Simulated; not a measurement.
# Sr₂: the potential curve near its minimum

Aim: the potential curve near its minimum, for Sr₂, with the cost of each level.

Method: the levels named in each step.

## Step 1: The system as given

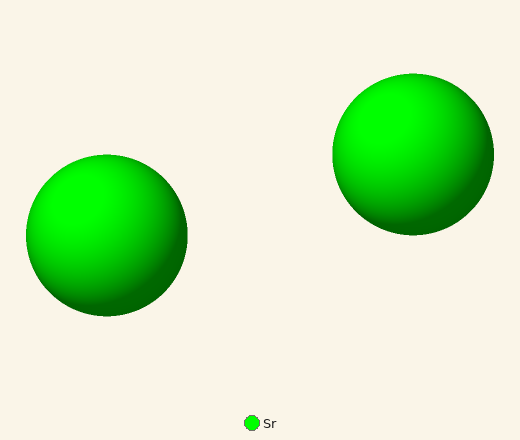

The starting structure, seen from a chosen angle (strontium green).

Coordinates:

```xyz
2

Sr    0.0000    0.0000    0.0000
Sr    0.0000    0.0000    4.0406
```

## Step 2: A rough first relaxation, PBE-D4/def2-SVP

This run stands in another session on the same molecule. It ended at:

```xyz
2

Sr    0.0000    0.0000   -0.3197
Sr    0.0000    0.0000    4.3603
```

## Step 3: Relaxation, PBE0-D4/def2-TZVPP

Contents of input.yaml:

```yaml
crystal:
  periodic: [false, false, false]
  atoms:
    - { symbol: Sr, position_ang: [0.0, 0.0, -0.31968741] }
    - { symbol: Sr, position_ang: [0.0, 0.0, 4.36032741] }
basis:
  gaussian: { orbitals: def2-TZVPP }
hamiltonian:
  xc: pbe0
  dispersion: d4
relax:
  f_tol: 0.002
  max_steps: 150
```

Started as:

```console
dft run input.yaml --threads 2 --pin off --max-ram 5120MiB --backend cpu --events-out ev --progress --plain --runs-dir out
```

Log, shortened:

```text
Warning: RAYON_NUM_THREADS=2 ignored (pool sized by the plan → 2); use --threads N
[...]
Functional definition: PBE0
[...]
488 factors; their error is unknown
[...]
mean field -1669.73733956 eV, -61.3617154401 hartree, gradient 9.8e-6 eV, S^2 0.000000; 0 other end points of the search recorded, 0 dependent functions left out
[...]
reference -1669.73736429 eV, -61.3617163492 hartree; 10, 10 occupied and 70, 70 virtual orbitals, 488 factors
relax step   1: F+E_penalty+E_count = -1669.87091646 eV  Δ(F+E_penalty+E_count) = +0.000e0 eV  max|allowed force component| = 2.370e-2 eV/Å  Δτ_max = 0.0000 Å  (24 SCF iters, accepted)
[...]
relax step   2: F+E_penalty+E_count = -1669.87099305 eV  Δ(F+E_penalty+E_count) = -7.659e-5 eV  max|allowed force component| = 2.048e-2 eV/Å  Δτ_max = 0.0017 Å  (20 SCF iters, accepted)
[...]
relax step   3: F+E_penalty+E_count = -1669.87122749 eV  Δ(F+E_penalty+E_count) = -2.344e-4 eV  max|allowed force component| = 1.057e-3 eV/Å  Δτ_max = 0.0110 Å  (26 SCF iters, accepted)
488 factors; their error is unknown
[...]
mean field -1669.73686121 eV, -61.3616978613 hartree, gradient 7.6e-5 eV, S^2 0.000000; 1 other end points of the search recorded, 0 dependent functions left out
[...]
reference -1669.73688599 eV, -61.3616987719 hartree; 10, 10 occupied and 70, 70 virtual orbitals, 488 factors
Total energy: -1669.87125228 eV, -61.3666366417 hartree
Atom 0 at    -0.000000     0.000000    -0.332464 Å, force    -0.000000     0.000000    -0.001057 eV/Å
Atom 1 at     0.000000    -0.000000     4.373104 Å, force     0.000000    -0.000000     0.001057 eV/Å
Dipole moment:     0.000000    -0.000000     0.000000 e Å
```

Run time: 4.3 s. Hardware: 2 threads of Oxide Virtual Turin-like (Zen 5), shared host; peak memory 0.15 GiB.

The steps of the relaxation:

| step | energy from step 1 (eV) | largest force component (eV/Å) |
| --- | --- | --- |
| 1 | 0.0000 | 0.0237 |
| 2 | -0.0001 | 0.0205 |
| 3 | -0.0003 | 0.0011 |

Step 1 is the start.

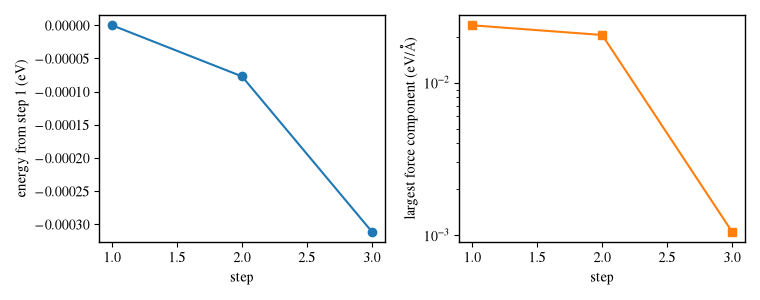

Energy and largest force along the relaxation.

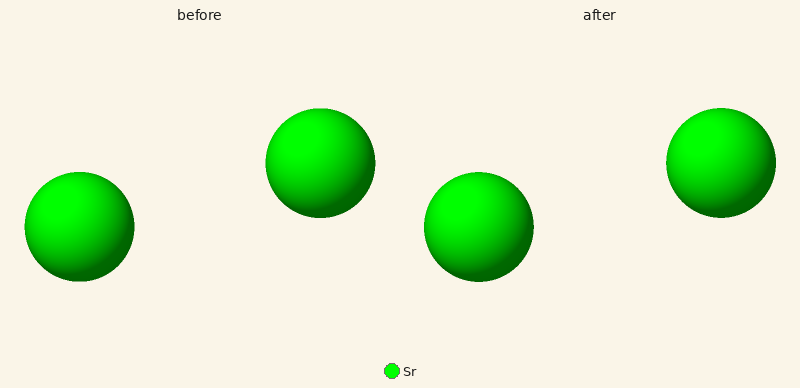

The structure before (left) and after (right) the relaxation, drawn at the same scale. The change is too small to see at this scale.

Before: No two atoms stand within bonding distance.

After: No two atoms stand within bonding distance.

## Step 4: Bond length 4.1409 Å, PBE0-D4/def2-QZVPP

Contents of input.yaml:

```yaml
crystal:
  periodic: [false, false, false]
  atoms:
    - { symbol: Sr, position_ang: [0.0, 0.0, 0.0] }
    - { symbol: Sr, position_ang: [0.0, 0.0, 4.1409] }
basis:
  gaussian: { orbitals: def2-QZVPP.json }
hamiltonian:
  xc: pbe0
  dispersion: d4
```

Started as:

```console
dft run input.yaml --threads 2 --pin off --max-ram 5120MiB --backend cpu --events-out ev --progress --plain --runs-dir out
```

Log, shortened:

```text
Warning: RAYON_NUM_THREADS=2 ignored (pool sized by the plan → 2); use --threads N
[...]
[... 1 set-up line as earlier in the session ...]
[...]
714 factors; their error is unknown
[...]
mean field -1669.68022922 eV, -61.3596166740 hartree, gradient 2.7e-5 eV, S^2 0.000000; 0 other end points of the search recorded, 0 dependent functions left out
reference -1669.68025600 eV, -61.3596176581 hartree; 10, 10 occupied and 116, 116 virtual orbitals, 714 factors
Total energy: -1669.77937025 eV, -61.3632600397 hartree
```

It took 2 s on 2 threads of Oxide Virtual Turin-like (Zen 5), shared host; peak memory 0.2 GiB.

## Step 5: Bond length 4.3291 Å, PBE0-D4/def2-QZVPP

input.yaml: that of step 4 with these lines changed.

```diff
@@ -4,3 +4,3 @@
     - { symbol: Sr, position_ang: [0.0, 0.0, 0.0] }
-    - { symbol: Sr, position_ang: [0.0, 0.0, 4.1409] }
+    - { symbol: Sr, position_ang: [0.0, 0.0, 4.3291] }
 basis:
```

Started as:

```console
dft run input.yaml --threads 2 --pin off --max-ram 5120MiB --backend cpu --events-out ev --progress --plain --runs-dir out
```

Log, shortened:

```text
Warning: RAYON_NUM_THREADS=2 ignored (pool sized by the plan → 2); use --threads N
[...]
[... 1 set-up line as earlier in the session ...]
[...]
714 factors; their error is unknown
[...]
mean field -1669.72578818 eV, -61.3612909348 hartree, gradient 2.5e-5 eV, S^2 0.000000; 0 other end points of the search recorded, 0 dependent functions left out
reference -1669.72581535 eV, -61.3612919332 hartree; 10, 10 occupied and 116, 116 virtual orbitals, 714 factors
Total energy: -1669.82934202 eV, -61.3650964682 hartree
```

It took 1.9 s on 2 threads of Oxide Virtual Turin-like (Zen 5), shared host; peak memory 0.2 GiB.

## Step 6: Bond length 4.4938 Å, PBE0-D4/def2-QZVPP

input.yaml: that of step 5 with these lines changed.

```diff
@@ -4,3 +4,3 @@
     - { symbol: Sr, position_ang: [0.0, 0.0, 0.0] }
-    - { symbol: Sr, position_ang: [0.0, 0.0, 4.3291] }
+    - { symbol: Sr, position_ang: [0.0, 0.0, 4.4938] }
 basis:
```

Started as:

```console
dft run input.yaml --threads 2 --pin off --max-ram 5120MiB --backend cpu --events-out ev --progress --plain --runs-dir out
```

Log, shortened:

```text
Warning: RAYON_NUM_THREADS=2 ignored (pool sized by the plan → 2); use --threads N
[...]
[... 1 set-up line as earlier in the session ...]
[...]
714 factors; their error is unknown
[...]
mean field -1669.74352344 eV, -61.3619426936 hartree, gradient 2.1e-5 eV, S^2 0.000000; 0 other end points of the search recorded, 0 dependent functions left out
reference -1669.74355093 eV, -61.3619437037 hartree; 10, 10 occupied and 116, 116 virtual orbitals, 714 factors
Total energy: -1669.86018169 eV, -61.3662298054 hartree
```

Run time: 2.2 s. Hardware: 2 threads of Oxide Virtual Turin-like (Zen 5), shared host; peak memory 0.2 GiB.

## Step 7: Bond length 4.6115 Å, PBE0-D4/def2-QZVPP

input.yaml: that of step 6 with these lines changed.

```diff
@@ -4,3 +4,3 @@
     - { symbol: Sr, position_ang: [0.0, 0.0, 0.0] }
-    - { symbol: Sr, position_ang: [0.0, 0.0, 4.4938] }
+    - { symbol: Sr, position_ang: [0.0, 0.0, 4.6115] }
 basis:
```

Started as:

```console
dft run input.yaml --threads 2 --pin off --max-ram 5120MiB --backend cpu --events-out ev --progress --plain --runs-dir out
```

Log, shortened:

```text
Warning: RAYON_NUM_THREADS=2 ignored (pool sized by the plan → 2); use --threads N
[...]
[... 1 set-up line as earlier in the session ...]
[...]
714 factors; their error is unknown
[...]
mean field -1669.74735642 eV, -61.3620835530 hartree, gradient 1.7e-5 eV, S^2 0.000000; 0 other end points of the search recorded, 0 dependent functions left out
reference -1669.74738412 eV, -61.3620845711 hartree; 10, 10 occupied and 116, 116 virtual orbitals, 714 factors
Total energy: -1669.87679417 eV, -61.3668403027 hartree
```

It took 1.9 s on 2 threads of Oxide Virtual Turin-like (Zen 5), shared host; peak memory 0.2 GiB.

## Step 8: Bond length 4.7056 Å, PBE0-D4/def2-QZVPP

input.yaml: that of step 7 with these lines changed.

```diff
@@ -4,3 +4,3 @@
     - { symbol: Sr, position_ang: [0.0, 0.0, 0.0] }
-    - { symbol: Sr, position_ang: [0.0, 0.0, 4.6115] }
+    - { symbol: Sr, position_ang: [0.0, 0.0, 4.7056] }
 basis:
```

Started as:

```console
dft run input.yaml --threads 2 --pin off --max-ram 5120MiB --backend cpu --events-out ev --progress --plain --runs-dir out
```

Log, shortened:

```text
Warning: RAYON_NUM_THREADS=2 ignored (pool sized by the plan → 2); use --threads N
[...]
[... 1 set-up line as earlier in the session ...]
[...]
714 factors; their error is unknown
[...]
mean field -1669.74653858 eV, -61.3620534979 hartree, gradient 1.5e-5 eV, S^2 0.000000; 0 other end points of the search recorded, 0 dependent functions left out
reference -1669.74656644 eV, -61.3620545219 hartree; 10, 10 occupied and 116, 116 virtual orbitals, 714 factors
Total energy: -1669.88093348 eV, -61.3669924193 hartree
```

Wall time 2.2 s (2 threads of Oxide Virtual Turin-like (Zen 5), shared host); peak memory 0.19 GiB.

## Step 9: Bond length 4.8232 Å, PBE0-D4/def2-QZVPP

input.yaml: that of step 8 with these lines changed.

```diff
@@ -4,3 +4,3 @@
     - { symbol: Sr, position_ang: [0.0, 0.0, 0.0] }
-    - { symbol: Sr, position_ang: [0.0, 0.0, 4.7056] }
+    - { symbol: Sr, position_ang: [0.0, 0.0, 4.8232] }
 basis:
```

Started as:

```console
dft run input.yaml --threads 2 --pin off --max-ram 5120MiB --backend cpu --events-out ev --progress --plain --runs-dir out
```

Log, shortened:

```text
Warning: RAYON_NUM_THREADS=2 ignored (pool sized by the plan → 2); use --threads N
[...]
[... 1 set-up line as earlier in the session ...]
[...]
714 factors; their error is unknown
[...]
mean field -1669.74189833 eV, -61.3618829718 hartree, gradient 1.3e-5 eV, S^2 0.000000; 0 other end points of the search recorded, 0 dependent functions left out
reference -1669.74192638 eV, -61.3618840028 hartree; 10, 10 occupied and 116, 116 virtual orbitals, 714 factors
Total energy: -1669.87618129 eV, -61.3668177796 hartree
```

Wall time 2 s (2 threads of Oxide Virtual Turin-like (Zen 5), shared host); peak memory 0.2 GiB.

## Step 10: Bond length 4.9644 Å, PBE0-D4/def2-QZVPP

input.yaml: that of step 9 with these lines changed.

```diff
@@ -4,3 +4,3 @@
     - { symbol: Sr, position_ang: [0.0, 0.0, 0.0] }
-    - { symbol: Sr, position_ang: [0.0, 0.0, 4.8232] }
+    - { symbol: Sr, position_ang: [0.0, 0.0, 4.9644] }
 basis:
```

Started as:

```console
dft run input.yaml --threads 2 --pin off --max-ram 5120MiB --backend cpu --events-out ev --progress --plain --runs-dir out
```

Log, shortened:

```text
Warning: RAYON_NUM_THREADS=2 ignored (pool sized by the plan → 2); use --threads N
[...]
[... 1 set-up line as earlier in the session ...]
[...]
714 factors; their error is unknown
[...]
mean field -1669.73256140 eV, -61.3615398461 hartree, gradient 1.2e-5 eV, S^2 0.000000; 0 other end points of the search recorded, 0 dependent functions left out
reference -1669.73258966 eV, -61.3615408847 hartree; 10, 10 occupied and 116, 116 virtual orbitals, 714 factors
Total energy: -1669.86256570 eV, -61.3663174160 hartree
```

It took 1.7 s on 2 threads of Oxide Virtual Turin-like (Zen 5), shared host; peak memory 0.2 GiB.

## Step 11: Bond length 5.1291 Å, PBE0-D4/def2-QZVPP

input.yaml: that of step 10 with these lines changed.

```diff
@@ -4,3 +4,3 @@
     - { symbol: Sr, position_ang: [0.0, 0.0, 0.0] }
-    - { symbol: Sr, position_ang: [0.0, 0.0, 4.9644] }
+    - { symbol: Sr, position_ang: [0.0, 0.0, 5.1291] }
 basis:
```

Started as:

```console
dft run input.yaml --threads 2 --pin off --max-ram 5120MiB --backend cpu --events-out ev --progress --plain --runs-dir out
```

Log, shortened:

```text
Warning: RAYON_NUM_THREADS=2 ignored (pool sized by the plan → 2); use --threads N
[...]
[... 1 set-up line as earlier in the session ...]
[...]
714 factors; their error is unknown
[...]
mean field -1669.71845744 eV, -61.3610215353 hartree, gradient 1.2e-5 eV, S^2 0.000000; 0 other end points of the search recorded, 0 dependent functions left out
reference -1669.71848593 eV, -61.3610225820 hartree; 10, 10 occupied and 116, 116 virtual orbitals, 714 factors
Total energy: -1669.84139485 eV, -61.3655394015 hartree
```

It took 1.7 s on 2 threads of Oxide Virtual Turin-like (Zen 5), shared host; peak memory 0.2 GiB.

## Step 12: Bond length 5.3643 Å, PBE0-D4/def2-QZVPP

input.yaml: that of step 11 with these lines changed.

```diff
@@ -4,3 +4,3 @@
     - { symbol: Sr, position_ang: [0.0, 0.0, 0.0] }
-    - { symbol: Sr, position_ang: [0.0, 0.0, 5.1291] }
+    - { symbol: Sr, position_ang: [0.0, 0.0, 5.3643] }
 basis:
```

Started as:

```console
dft run input.yaml --threads 2 --pin off --max-ram 5120MiB --backend cpu --events-out ev --progress --plain --runs-dir out
```

Log, shortened:

```text
Warning: RAYON_NUM_THREADS=2 ignored (pool sized by the plan → 2); use --threads N
[...]
[... 1 set-up line as earlier in the session ...]
[...]
714 factors; their error is unknown
[...]
mean field -1669.69567416 eV, -61.3601842650 hartree, gradient 1.4e-5 eV, S^2 0.000000; 0 other end points of the search recorded, 0 dependent functions left out
reference -1669.69570293 eV, -61.3601853224 hartree; 10, 10 occupied and 116, 116 virtual orbitals, 714 factors
Total energy: -1669.80688793 eV, -61.3642712958 hartree
```

Run time: 2.1 s. Hardware: 2 threads of Oxide Virtual Turin-like (Zen 5), shared host; peak memory 0.19 GiB.

## Step 13: Bond length 4.1409 Å, PBE-D4/def2-QZVPP

Contents of input.yaml:

```yaml
crystal:
  periodic: [false, false, false]
  atoms:
    - { symbol: Sr, position_ang: [0.0, 0.0, 0.0] }
    - { symbol: Sr, position_ang: [0.0, 0.0, 4.1409] }
basis:
  gaussian: { orbitals: def2-QZVPP.json }
hamiltonian:
  xc: pbe
  dispersion: d4
```

Started as:

```console
dft run input.yaml --threads 2 --pin off --max-ram 5120MiB --backend cpu --events-out ev --progress --plain --runs-dir out
```

Log, shortened:

```text
Warning: RAYON_NUM_THREADS=2 ignored (pool sized by the plan → 2); use --threads N
[...]
Functional definition: PBE
[...]
704 factors; their error is unknown
[...]
mean field -1670.07849804 eV, -61.3742527832 hartree, gradient 3.1e-5 eV, S^2 0.000000; 4 other end points of the search recorded, 0 dependent functions left out
reference -1670.07853374 eV, -61.3742540949 hartree; 10, 10 occupied and 116, 116 virtual orbitals, 704 factors
Total energy: -1670.19099735 eV, -61.3783870567 hartree
```

Run time: 4 s. Hardware: 2 threads of Oxide Virtual Turin-like (Zen 5), shared host; peak memory 0.21 GiB.

## Step 14: Bond length 4.3291 Å, PBE-D4/def2-QZVPP

input.yaml: that of step 13 with these lines changed.

```diff
@@ -4,3 +4,3 @@
     - { symbol: Sr, position_ang: [0.0, 0.0, 0.0] }
-    - { symbol: Sr, position_ang: [0.0, 0.0, 4.1409] }
+    - { symbol: Sr, position_ang: [0.0, 0.0, 4.3291] }
 basis:
```

Started as:

```console
dft run input.yaml --threads 2 --pin off --max-ram 5120MiB --backend cpu --events-out ev --progress --plain --runs-dir out
```

Log, shortened:

```text
Warning: RAYON_NUM_THREADS=2 ignored (pool sized by the plan → 2); use --threads N
[...]
[... 1 set-up line as earlier in the session ...]
[...]
704 factors; their error is unknown
[...]
mean field -1670.11758117 eV, -61.3756890618 hartree, gradient 3.2e-6 eV, S^2 0.000000; 4 other end points of the search recorded, 0 dependent functions left out
reference -1670.11761748 eV, -61.3756903960 hartree; 10, 10 occupied and 116, 116 virtual orbitals, 704 factors
Total energy: -1670.23405048 eV, -61.3799692300 hartree
```

It took 4 s on 2 threads of Oxide Virtual Turin-like (Zen 5), shared host; peak memory 0.2 GiB.

## Step 15: Bond length 4.4938 Å, PBE-D4/def2-QZVPP

input.yaml: that of step 14 with these lines changed.

```diff
@@ -4,3 +4,3 @@
     - { symbol: Sr, position_ang: [0.0, 0.0, 0.0] }
-    - { symbol: Sr, position_ang: [0.0, 0.0, 4.3291] }
+    - { symbol: Sr, position_ang: [0.0, 0.0, 4.4938] }
 basis:
```

Started as:

```console
dft run input.yaml --threads 2 --pin off --max-ram 5120MiB --backend cpu --events-out ev --progress --plain --runs-dir out
```

Log, shortened:

```text
Warning: RAYON_NUM_THREADS=2 ignored (pool sized by the plan → 2); use --threads N
[...]
[... 1 set-up line as earlier in the session ...]
[...]
704 factors; their error is unknown
[...]
mean field -1670.13030994 eV, -61.3761568351 hartree, gradient 2.4e-6 eV, S^2 0.000000; 4 other end points of the search recorded, 0 dependent functions left out
reference -1670.13034675 eV, -61.3761581879 hartree; 10, 10 occupied and 116, 116 virtual orbitals, 704 factors
Total energy: -1670.26029628 eV, -61.3809337452 hartree
```

Run time: 3.7 s. Hardware: 2 threads of Oxide Virtual Turin-like (Zen 5), shared host; peak memory 0.2 GiB.

## Step 16: Bond length 4.6115 Å, PBE-D4/def2-QZVPP

input.yaml: that of step 15 with these lines changed.

```diff
@@ -4,3 +4,3 @@
     - { symbol: Sr, position_ang: [0.0, 0.0, 0.0] }
-    - { symbol: Sr, position_ang: [0.0, 0.0, 4.4938] }
+    - { symbol: Sr, position_ang: [0.0, 0.0, 4.6115] }
 basis:
```

Started as:

```console
dft run input.yaml --threads 2 --pin off --max-ram 5120MiB --backend cpu --events-out ev --progress --plain --runs-dir out
```

Log, shortened:

```text
Warning: RAYON_NUM_THREADS=2 ignored (pool sized by the plan → 2); use --threads N
[...]
[... 1 set-up line as earlier in the session ...]
[...]
704 factors; their error is unknown
[...]
mean field -1670.13090158 eV, -61.3761785776 hartree, gradient 2.1e-6 eV, S^2 0.000000; 4 other end points of the search recorded, 0 dependent functions left out
reference -1670.13093874 eV, -61.3761799432 hartree; 10, 10 occupied and 116, 116 virtual orbitals, 704 factors
Total energy: -1670.27403131 eV, -61.3814384983 hartree
```

Run time: 3.9 s. Hardware: 2 threads of Oxide Virtual Turin-like (Zen 5), shared host; peak memory 0.2 GiB.

## Step 17: Bond length 4.7056 Å, PBE-D4/def2-QZVPP

input.yaml: that of step 16 with these lines changed.

```diff
@@ -4,3 +4,3 @@
     - { symbol: Sr, position_ang: [0.0, 0.0, 0.0] }
-    - { symbol: Sr, position_ang: [0.0, 0.0, 4.6115] }
+    - { symbol: Sr, position_ang: [0.0, 0.0, 4.7056] }
 basis:
```

Started as:

```console
dft run input.yaml --threads 2 --pin off --max-ram 5120MiB --backend cpu --events-out ev --progress --plain --runs-dir out
```

Log, shortened:

```text
Warning: RAYON_NUM_THREADS=2 ignored (pool sized by the plan → 2); use --threads N
[...]
[... 1 set-up line as earlier in the session ...]
[...]
704 factors; their error is unknown
[...]
mean field -1670.12767893 eV, -61.3760601474 hartree, gradient 5.9e-5 eV, S^2 0.000000; 0 other end points of the search recorded, 0 dependent functions left out
reference -1670.12771636 eV, -61.3760615230 hartree; 10, 10 occupied and 116, 116 virtual orbitals, 704 factors
Total energy: -1670.27530389 eV, -61.3814852648 hartree
```

Wall time 1.8 s (2 threads of Oxide Virtual Turin-like (Zen 5), shared host); peak memory 0.15 GiB.

## Step 18: Bond length 4.8232 Å, PBE-D4/def2-QZVPP

input.yaml: that of step 17 with these lines changed.

```diff
@@ -4,3 +4,3 @@
     - { symbol: Sr, position_ang: [0.0, 0.0, 0.0] }
-    - { symbol: Sr, position_ang: [0.0, 0.0, 4.7056] }
+    - { symbol: Sr, position_ang: [0.0, 0.0, 4.8232] }
 basis:
```

Started as:

```console
dft run input.yaml --threads 2 --pin off --max-ram 5120MiB --backend cpu --events-out ev --progress --plain --runs-dir out
```

Log, shortened:

```text
Warning: RAYON_NUM_THREADS=2 ignored (pool sized by the plan → 2); use --threads N
[...]
[... 1 set-up line as earlier in the session ...]
[...]
704 factors; their error is unknown
[...]
mean field -1670.12025379 eV, -61.3757872785 hartree, gradient 4.3e-5 eV, S^2 0.000000; 0 other end points of the search recorded, 0 dependent functions left out
reference -1670.12029155 eV, -61.3757886663 hartree; 10, 10 occupied and 116, 116 virtual orbitals, 704 factors
Total energy: -1670.26643519 eV, -61.3811593459 hartree
```

It took 1.7 s on 2 threads of Oxide Virtual Turin-like (Zen 5), shared host; peak memory 0.15 GiB.

## Step 19: Bond length 4.9644 Å, PBE-D4/def2-QZVPP

input.yaml: that of step 18 with these lines changed.

```diff
@@ -4,3 +4,3 @@
     - { symbol: Sr, position_ang: [0.0, 0.0, 0.0] }
-    - { symbol: Sr, position_ang: [0.0, 0.0, 4.8232] }
+    - { symbol: Sr, position_ang: [0.0, 0.0, 4.9644] }
 basis:
```

Started as:

```console
dft run input.yaml --threads 2 --pin off --max-ram 5120MiB --backend cpu --events-out ev --progress --plain --runs-dir out
```

Log, shortened:

```text
Warning: RAYON_NUM_THREADS=2 ignored (pool sized by the plan → 2); use --threads N
[...]
[... 1 set-up line as earlier in the session ...]
[...]
704 factors; their error is unknown
[...]
mean field -1670.10788127 eV, -61.3753325971 hartree, gradient 2.1e-6 eV, S^2 0.000000; 0 other end points of the search recorded, 0 dependent functions left out
reference -1670.10791943 eV, -61.3753339991 hartree; 10, 10 occupied and 116, 116 virtual orbitals, 704 factors
Total energy: -1670.24775808 eV, -61.3804729750 hartree
```

It took 1.8 s on 2 threads of Oxide Virtual Turin-like (Zen 5), shared host; peak memory 0.15 GiB.

## Step 20: Bond length 5.1291 Å, PBE-D4/def2-QZVPP

input.yaml: that of step 19 with these lines changed.

```diff
@@ -4,3 +4,3 @@
     - { symbol: Sr, position_ang: [0.0, 0.0, 0.0] }
-    - { symbol: Sr, position_ang: [0.0, 0.0, 4.9644] }
+    - { symbol: Sr, position_ang: [0.0, 0.0, 5.1291] }
 basis:
```

Started as:

```console
dft run input.yaml --threads 2 --pin off --max-ram 5120MiB --backend cpu --events-out ev --progress --plain --runs-dir out
```

Log, shortened:

```text
Warning: RAYON_NUM_THREADS=2 ignored (pool sized by the plan → 2); use --threads N
[...]
[... 1 set-up line as earlier in the session ...]
[...]
704 factors; their error is unknown
[...]
mean field -1670.09064087 eV, -61.3746990239 hartree, gradient 2.4e-5 eV, S^2 0.000000; 0 other end points of the search recorded, 0 dependent functions left out
reference -1670.09067945 eV, -61.3747004418 hartree; 10, 10 occupied and 116, 116 virtual orbitals, 704 factors
Total energy: -1670.22098423 eV, -61.3794890540 hartree
```

Run time: 1.6 s. Hardware: 2 threads of Oxide Virtual Turin-like (Zen 5), shared host; peak memory 0.14 GiB.

(Continued in part 2 of 2.)
